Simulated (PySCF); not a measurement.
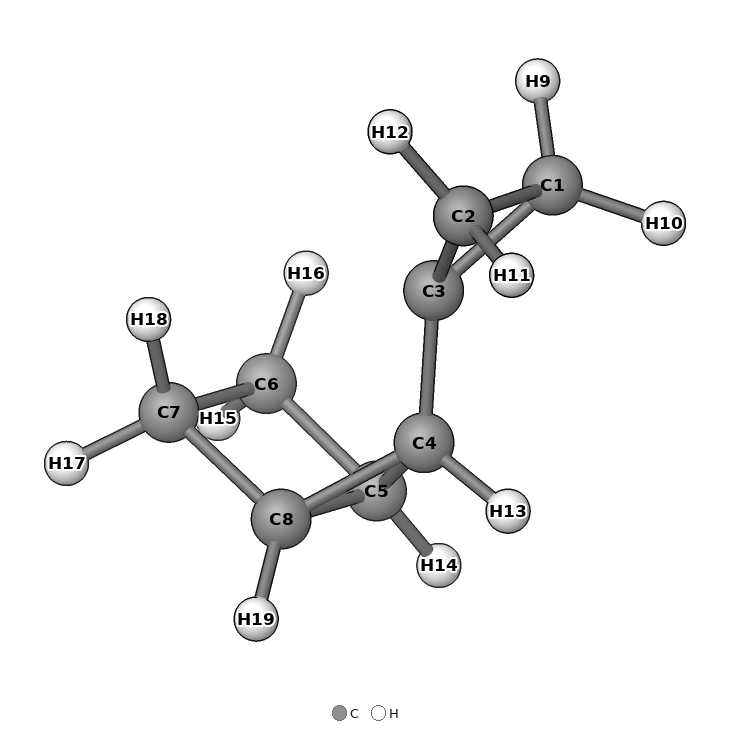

State: neutral, doublet. The geometry was computed by an optimisation with GFN2-xTB. No frequency run is at hand to confirm it as a minimum. Level of theory: UKS B3LYP, pcH-1 on C H, non-relativistic (PySCF 2.14.0).

Give the isotropic hyperfine couplings (Fermi-contact term alone) of C1, C2, C3, C4, C5, C6, C7, C8, H9, H10, H11, H12, H13, H14, H15, H16, H17, H18, H19.

```
atom  isotope  a_iso (MHz)
  C1      13C        −16.7
  C2      13C        −17.3
  C3      13C        257.9
  C4      13C        −19.6
  C5      13C          9.3
  C6      13C          4.0
  C7      13C          4.5
  C8      13C         14.2
  H9       1H         79.2
 H10       1H         53.2
 H11       1H         52.1
 H12       1H         80.2
 H13       1H        100.5
 H14       1H         −0.3
 H15       1H          1.5
 H16       1H          0.5
 H17       1H          1.0
 H18       1H          0.3
 H19       1H         −1.0
```

Run time: the PySCF run behind this (19 atoms in its input) took 2.7 min on one thread of Arm Neoverse N1, with a peak memory of 1 GiB. The host was shared with other jobs, which can slow a run.
